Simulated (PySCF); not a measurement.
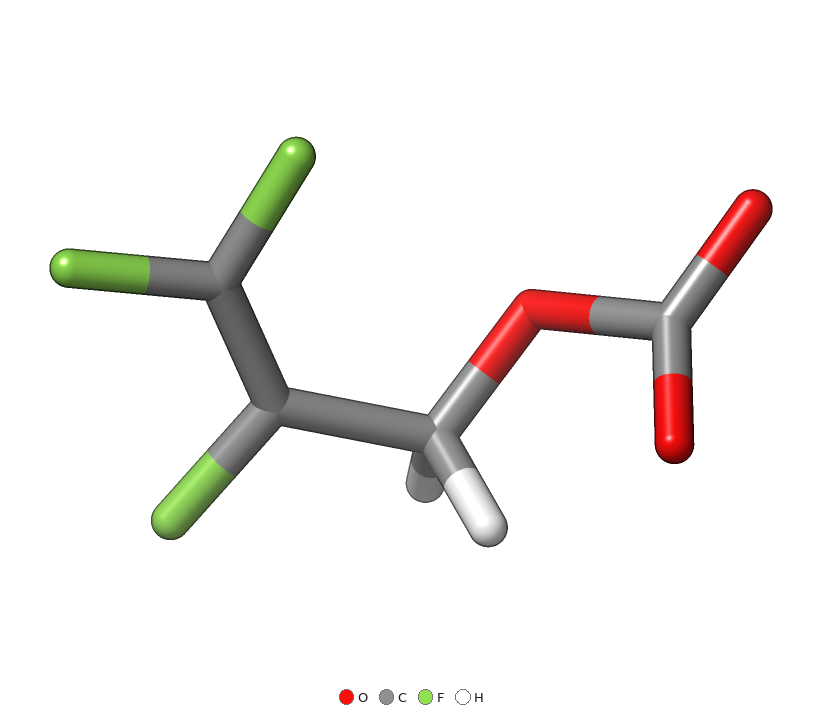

The species has charge −1 and is a spin singlet. The geometry was computed by an optimisation with GFN2-xTB. No frequency run is at hand to confirm it as a minimum.

Draw it as a skeletal formula.

SMILES: O=C([O-])OCC(F)=C(F)F

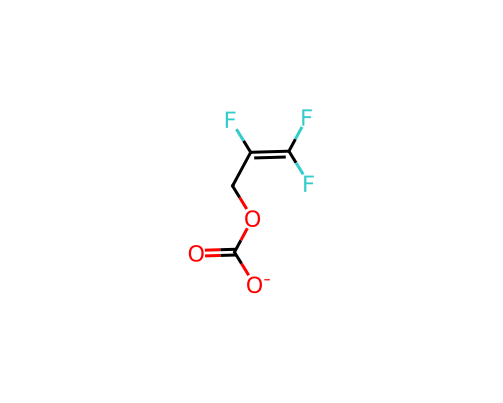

Cost: the TDDFT CAM-B3LYP/def2-SVPD run behind this (12 atoms in its input) took 69 s (wall time) on one thread (processor not recorded).
